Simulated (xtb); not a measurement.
# CH3BBrFSi: geometry relaxation (part 1 of 4)

System: CH3BBrFSi, SMILES FB1C[SiH]1Br.
Method: GFN2-xTB (xtb 6.7.1).

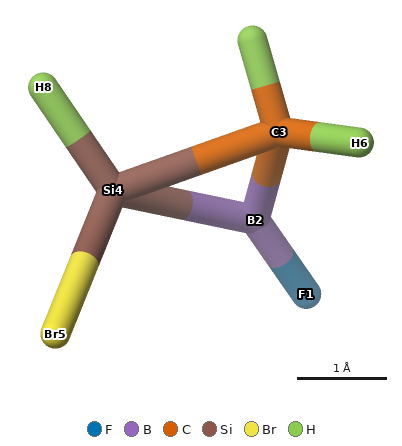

**Figure 1.** The structure as given in the input (stick view, seen at a tilt; atoms are numbered from 1 in the order of the input). Bond lengths as drawn: Br–Si 2.28 Å, B–C 1.52 Å, B–F 1.25 Å, B–Si 2.01 Å, C–H 1.08 to 1.13 Å, C–Si 1.99 Å and H–Si 1.41 Å.

## Input (input.xyz)
```
8
start
F     -1.103140    -0.978440     1.987280
B     -0.414780    -0.701360     0.975800
C      0.773830     0.149230     0.547630
Si    -0.480620    -0.171060    -0.966970
Br    -1.993540     1.403140    -1.628390
H      1.071820     1.051740     1.159830
H      1.625340    -0.228040     0.009210
H      0.340200    -0.620600    -2.027820
```

Launched with:
```bash
xtb input.xyz --gfn 2 --ohess loose --parallel 1 > xtb.out 2> xtb.err
```

## What the program printed
```
* xtb version 6.7.1
   ID    Z sym.   atoms
    1    9 F      1
    2    5 B      2
    3    6 C      3
    4   14 Si     4
    5   35 Br     5
    6    1 H      6-8

           -------------------------------------------------
          |                Calculation Setup                |
           -------------------------------------------------

          program call               : xtb input.xyz --gfn 2 --ohess loose --parallel 1
          coordinate file            : input.xyz
          omp threads                :                     1

           -------------------------------------------------
          |                 G F N 2 - x T B                 |
           -------------------------------------------------

      * Hamiltonian:
        H0-scaling (s, p, d)           1.850000    2.230000    2.230000
        zeta-weighting                 0.500000
      * Dispersion:
        s8                             2.700000
        a1                             0.520000
        a2                             5.000000
        s9                             5.000000
      * Repulsion:
        kExp                           1.500000    1.000000
        rExp                           1.000000
      * Coulomb:
        alpha                          2.000000
        third order                    shell-resolved
        anisotropic                    true
        a3                             3.000000
        a5                             4.000000
        cn-shift                       1.200000
        cn-exp                         4.000000
        max-rad                        5.000000

          ...................................................
          :                      SETUP                      :
          :.................................................:
          :  # basis functions                  35          :
          :  # atomic orbitals                  33          :
          :  # shells                           15          :
          :  # electrons                        28          :
          :  max. iterations                   250          :
          :  Hamiltonian                  GFN2-xTB          :
          :  restarted?                      false          :
          :  GBSA solvation                  false          :
          :  PC potential                    false          :
          :  electronic temp.          300.0000000     K    :
          :  accuracy                    1.0000000          :
          :  -> integral cutoff          0.2500000E+02      :
          :  -> integral neglect         0.1000000E-07      :
          :  -> SCF convergence          0.1000000E-05 Eh   :
          :  -> wf. convergence          0.1000000E-03 e    :
          :  Broyden damping             0.4000000          :
          :  net charge                          0          :
          :  unpaired electrons                  0          :
          ...................................................

 iter      E             dE          RMSdq      gap      omega  full diag
   1    -15.3232798 -0.153233E+02  0.104E+01    3.13       0.0  T
   2    -15.4251024 -0.101823E+00  0.698E+00    2.01       1.0  T
   3    -15.4731839 -0.480815E-01  0.392E+00    3.02       1.0  T
   4    -15.4871042 -0.139203E-01  0.324E+00    2.36       1.0  T
   5    -15.5445886 -0.574844E-01  0.134E+00    2.64       1.0  T
   6    -15.5452377 -0.649102E-03  0.985E-01    2.80       1.0  T
   7    -15.5472324 -0.199465E-02  0.466E-01    2.76       1.0  T
   8    -15.5479684 -0.735997E-03  0.344E-01    2.71       1.0  T
   9    -15.5480924 -0.124006E-03  0.161E-01    2.73       1.0  T
  10    -15.5481210 -0.286232E-04  0.101E-01    2.72       1.0  T
  11    -15.5480919  0.290924E-04  0.794E-02    2.73       1.0  T
  12    -15.5481359 -0.439670E-04  0.143E-02    2.72       2.5  T
  13    -15.5481360 -0.856571E-07  0.957E-03    2.73       3.7  T
  14    -15.5481363 -0.351509E-06  0.133E-03    2.72      26.6  T
  15    -15.5481363 -0.347544E-08  0.673E-04    2.72      52.5  T
  16    -15.5481363  0.274876E-08  0.805E-04    2.72      43.9  T

   *** convergence criteria satisfied after 16 iterations ***

         #    Occupation            Energy/Eh            Energy/eV
      -------------------------------------------------------------
         1        2.0000           -0.8435349             -22.9538
       ...           ...                  ...                  ...
         8        2.0000           -0.4912816             -13.3685
         9        2.0000           -0.4837981             -13.1648
        10        2.0000           -0.4517031             -12.2915
        11        2.0000           -0.4229886             -11.5101
        12        2.0000           -0.4219468             -11.4818
        13        2.0000           -0.4038844             -10.9903
        14        2.0000           -0.3577758              -9.7356 (HOMO)
        15                         -0.2576701              -7.0116 (LUMO)
        16                         -0.2282080              -6.2099
        17                         -0.2070644              -5.6345
        18                         -0.1440340              -3.9194
        19                         -0.1141950              -3.1074
       ...                                ...                  ...
        33                          0.8841550              24.0591
      -------------------------------------------------------------
                  HL-Gap            0.1001057 Eh            2.7240 eV
             Fermi-level           -0.3077230 Eh           -8.3736 eV

 SCC (total)                   0 d,  0 h,  0 min,  0.019 sec
 SCC setup                      ...        0 min,  0.000 sec (  0.903%)
 Dispersion                     ...        0 min,  0.000 sec (  0.333%)
 classical contributions        ...        0 min,  0.000 sec (  0.126%)
 integral evaluation            ...        0 min,  0.002 sec ( 12.324%)
 iterations                     ...        0 min,  0.012 sec ( 62.374%)
 molecular gradient             ...        0 min,  0.004 sec ( 22.822%)
 printout                       ...        0 min,  0.000 sec (  0.963%)

         :::::::::::::::::::::::::::::::::::::::::::::::::::::
         ::                     SUMMARY                     ::
         :::::::::::::::::::::::::::::::::::::::::::::::::::::
         :: total energy             -15.441740131112 Eh    ::
         :: gradient norm              0.120703035755 Eh/a0 ::
         :: HOMO-LUMO gap              2.724015609338 eV    ::
         ::.................................................::
         :: SCC energy               -15.548131781941 Eh    ::
         :: -> isotropic ES            0.049917921358 Eh    ::
         :: -> anisotropic ES         -0.000193531657 Eh    ::
         :: -> anisotropic XC         -0.009607252601 Eh    ::
         :: -> dispersion             -0.004814883923 Eh    ::
         :: repulsion energy           0.106391650828 Eh    ::
         :: add. restraining           0.000000000000 Eh    ::
         :: total charge              -0.000000000000 e     ::
         :::::::::::::::::::::::::::::::::::::::::::::::::::::

      -----------------------------------------------------------
     |                   =====================                   |
     |                        A N C O P T                        |
     |                   =====================                   |
     |               Approximate Normal Coordinate               |
     |                Rational Function Optimizer                |
      -----------------------------------------------------------
      -----------------------------------------------------------
     |                   =====================                   |
     |                        A N C O P T                        |
     |                   =====================                   |
     |               Approximate Normal Coordinate               |
     |                Rational Function Optimizer                |
      -----------------------------------------------------------

          ...................................................
          :                      SETUP                      :
          :.................................................:
          :   optimization level             loose          :
          :   max. optcycles                   200          :
          :   ANC micro-cycles                  20          :
          :   degrees of freedom                18          :
          :.................................................:
          :   RF solver                   davidson          :
          :   write xtbopt.log                true          :
          :   linear?                        false          :
          :   energy convergence         0.5000000E-04 Eh   :
          :   grad. convergence          0.4000000E-02 Eh/α :
          :   maxmium RF displ.          1.0000000          :
          :   Hlow (freq-cutoff)         0.1000000E-01      :
          :   Hmax (freq-cutoff)         5.0000000          :
          :   S6 in model hess.         20.0000000          :
          ...................................................

generating ANC from exact Hessian ...
Using Lindh-Hessian (1995)
 Shifting diagonal of input Hessian by    8.8938390069286145E-003
 Lowest  eigenvalues of input Hessian
    0.000000    0.000000    0.000000    0.000000    0.000000    0.000000
    0.010000    0.012058    0.017044    0.025736    0.035497    0.052853
    0.065167    0.086896    0.100540    0.151482    0.173000    0.306453
 Highest eigenvalues
    0.364529    0.465602    0.696202    1.088479    1.106993    1.966068

........................................................................
.............................. CYCLE    1 ..............................
........................................................................

 iter      E             dE          RMSdq      gap      omega  full diag
   1    -15.5481363 -0.155481E+02  0.219E-04    2.72       0.0  T
   2    -15.5481363  0.365858E-10  0.149E-04    2.72     238.0  T
   3    -15.5481363 -0.135806E-09  0.109E-04    2.72     323.9  T
     SCC iter.                  ...        0 min,  0.003 sec
     gradient                   ...        0 min,  0.004 sec
 * total energy  :   -15.4417401 Eh     change       -0.3234023E-08 Eh
   gradient norm :     0.1206984 Eh/α   predicted     0.0000000E+00 (-100.00%)
   displ. norm   :     0.3955142 α      lambda       -0.1921068E-01
   maximum displ.:     0.2756735 α      in ANC's #4, #8, #3, ...

........................................................................
.............................. CYCLE    2 ..............................
........................................................................

 iter      E             dE          RMSdq      gap      omega  full diag
   1    -15.5567949 -0.155568E+02  0.127E+00    2.64       0.0  T
   2    -15.5568904 -0.955296E-04  0.761E-01    2.73       1.0  T
   3    -15.5554670  0.142346E-02  0.631E-01    2.62       1.0  T
   4    -15.5575675 -0.210052E-02  0.213E-01    2.71       1.0  T
   5    -15.5576896 -0.122132E-03  0.116E-01    2.69       1.0  T
   6    -15.5576898 -0.131927E-06  0.979E-02    2.70       1.0  T
   7    -15.5577105 -0.207204E-04  0.659E-02    2.69       1.0  T
   8    -15.5577159 -0.539768E-05  0.315E-02    2.69       1.1  T
   9    -15.5577172 -0.134411E-05  0.149E-02    2.69       2.4  T
  10    -15.5577174 -0.192113E-06  0.331E-03    2.69      10.7  T
  11    -15.5577174 -0.216993E-08  0.177E-03    2.69      19.9  T
  12    -15.5577174 -0.821771E-09  0.388E-04    2.69      91.1  T
  13    -15.5577174 -0.100307E-09  0.928E-05    2.69     381.2  T
     SCC iter.                  ...        0 min,  0.007 sec
     gradient                   ...        0 min,  0.004 sec
 * total energy  :   -15.4538069 Eh     change       -0.1206679E-01 Eh
   gradient norm :     0.0437458 Eh/α   predicted    -0.1110791E-01 (  -7.95%)
   displ. norm   :     0.2409197 α      lambda       -0.3827725E-02
   maximum displ.:     0.1545776 α      in ANC's #4, #2, #7, ...

........................................................................
.............................. CYCLE    3 ..............................
........................................................................

 iter      E             dE          RMSdq      gap      omega  full diag
   1    -15.5587724 -0.155588E+02  0.605E-01    2.58       0.0  T
   2    -15.5587781 -0.565451E-05  0.438E-01    2.67       1.0  T
   3    -15.5591915 -0.413411E-03  0.320E-01    2.60       1.0  T
   4    -15.5594351 -0.243577E-03  0.115E-01    2.63       1.0  T
   5    -15.5594687 -0.335682E-04  0.528E-02    2.63       1.0  T
   6    -15.5594720 -0.332352E-05  0.322E-02    2.63       1.1  T
   7    -15.5594735 -0.154940E-05  0.176E-02    2.63       2.0  T
   8    -15.5594737 -0.204712E-06  0.878E-03    2.63       4.0  T
   9    -15.5594738 -0.490935E-07  0.360E-03    2.63       9.8  T
  10    -15.5594738 -0.131221E-07  0.189E-03    2.63      18.7  T
  11    -15.5594738 -0.456340E-08  0.124E-03    2.63      28.6  T
  12    -15.5594738 -0.227997E-08  0.468E-04    2.63      75.6  T
  13    -15.5594738 -0.309624E-09  0.145E-04    2.63     244.0  T
     SCC iter.                  ...        0 min,  0.007 sec
     gradient                   ...        0 min,  0.004 sec
 * total energy  :   -15.4557058 Eh     change       -0.1898877E-02 Eh
   gradient norm :     0.0140877 Eh/α   predicted    -0.2024945E-02 (   6.64%)
   displ. norm   :     0.1595574 α      lambda       -0.8248769E-03
   maximum displ.:     0.1115212 α      in ANC's #2, #4, #5, ...

........................................................................
.............................. CYCLE    4 ..............................
........................................................................

 iter      E             dE          RMSdq      gap      omega  full diag
   1    -15.5599975 -0.155600E+02  0.399E-01    2.62       0.0  T
   2    -15.5600093 -0.117818E-04  0.271E-01    2.66       1.0  T
   3    -15.5600326 -0.232935E-04  0.184E-01    2.62       1.0  T
   4    -15.5601168 -0.842041E-04  0.108E-01    2.65       1.0  T
   5    -15.5601627 -0.458863E-04  0.419E-02    2.64       1.0  T
   6    -15.5601658 -0.312467E-05  0.319E-02    2.64       1.1  T
   7    -15.5601669 -0.117226E-05  0.228E-02    2.64       1.6  T
   8    -15.5601673 -0.304901E-06  0.161E-02    2.64       2.2  T
   9    -15.5601676 -0.393886E-06  0.440E-03    2.64       8.0  T
  10    -15.5601677 -0.177975E-07  0.170E-03    2.64      20.9  T
  11    -15.5601677 -0.140878E-08  0.783E-04    2.64      45.2  T
  12    -15.5601677 -0.275191E-09  0.327E-04    2.64     108.2  T
     SCC iter.                  ...        0 min,  0.007 sec
     gradient                   ...        0 min,  0.004 sec
 * total energy  :   -15.4561520 Eh     change       -0.4462258E-03 Eh
   gradient norm :     0.0111596 Eh/α   predicted    -0.4229377E-03 (  -5.22%)
   displ. norm   :     0.1147180 α      lambda       -0.3694083E-03
   maximum displ.:     0.0744950 α      in ANC's #2, #4, #5, ...
```

Run time: the xtb run behind this (8 atoms in its input) took 0.89 s (wall time) on one thread of Intel Xeon at 2.5 GHz (Skylake/Cascade Lake). The host was shared, so the time is rough.
